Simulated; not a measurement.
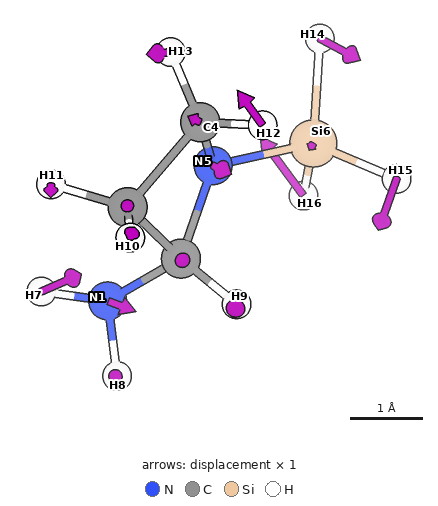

This is a relaxation of C$_{3}$H$_{10}$N$_{2}$Si. The starting structure is drawn; purple arrows show the displacements, at their true length. The two geometries are superimposed by the best rigid fit.

Style: ball-and-stick. Shown from a free direction.

The run was meant to prepare an end point of a later path (inversion) calculation, from a guessed geometry; whether the relaxed structure still is that end point isn't judged here.

The calculation used RHF/def2-SVP. Settings: no spin polarisation; force threshold 0.015 eV/Å; at most 40 steps.

> Atoms of which element are displaced furthest, and by how much?

Hydrogen: up to 1.25 Å, against 0.44 Å for nitrogen.

> What happened in the run?

The atom that moves furthest after the best rigid fit is an H atom (1.25 Å). Largest moves by element: H 1.25 Å, N 0.44 Å, C 0.26 Å, Si 0.13 Å. Near-neighbour distances that change, for instance: C–N 1.556 → 1.458 Å, H–N 1.053 → 1.004 Å, C–H 1.050 → 1.094 Å, C–C 1.512 → 1.551 Å. Among the angles between lasting bonds that change: N–C–C 105.5° → 121.1°, C–N–Si 122.3° → 134.3°, N–C–H 117.2° → 106.9°. Among other motions, torsion angles change about C–N by about 35°. After 24 accepted moves (27 points after the start) the energy has fallen by 114.2 kJ/mol. The largest force component goes from 4.7 to 0.014 eV/Å. The line search rejected the trial steps at points 10, 16, 17 of the run, counted from 0. The forces were under the threshold at step 14 (counted from 0), but the run went on from there. Cost: 80 s on 2 threads of Arm Neoverse V1 (shared host), peak memory 0.37 GiB.
